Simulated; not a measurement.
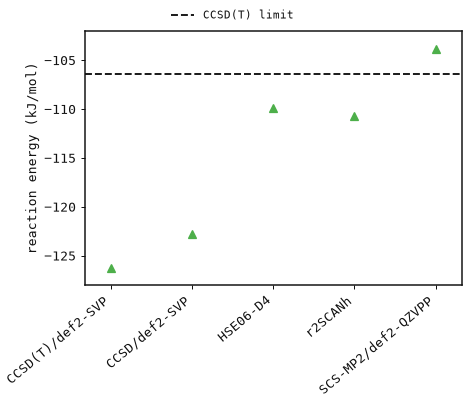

Electronic reaction energy of CH₅B₂Cl (BCBCl) + AlNH₃Cl ([NH2][AlH][Cl]) → AlBNH₄Cl (B[NH][AlH][Cl]) + CH₄BCl (CBCl) (SMILES in brackets) at several levels (functionals in def2-TZVPP unless a basis is named), isolated molecules at PBE0-D4 triple-zeta geometries, minima by their frequencies, no zero-point or thermal terms. The line is frozen-core CCSD(T) at the basis limit (MP2 extrapolated from triple and quadruple zeta, plus CCSD(T) less MP2 in a smaller set). No dispersion term is added to r2SCANh. The distance of CCSD(T)/def2-SVP, CCSD/def2-SVP and SCS-MP2/def2-QZVPP to the limit includes basis error.

**Which level comes closest to the line (CCSD(T) limit), and which misses most?**

Closest SCS-MP2/def2-QZVPP (−103.8 kJ/mol), against −106.5 kJ/mol; farthest CCSD(T)/def2-SVP (−126.2 kJ/mol).

**What range do the values span, the line included?**

From −126.2 kJ/mol (CCSD(T)/def2-SVP) to −103.8 kJ/mol (SCS-MP2/def2-QZVPP).

Known limits of this run: one conformer of each flexible molecule.
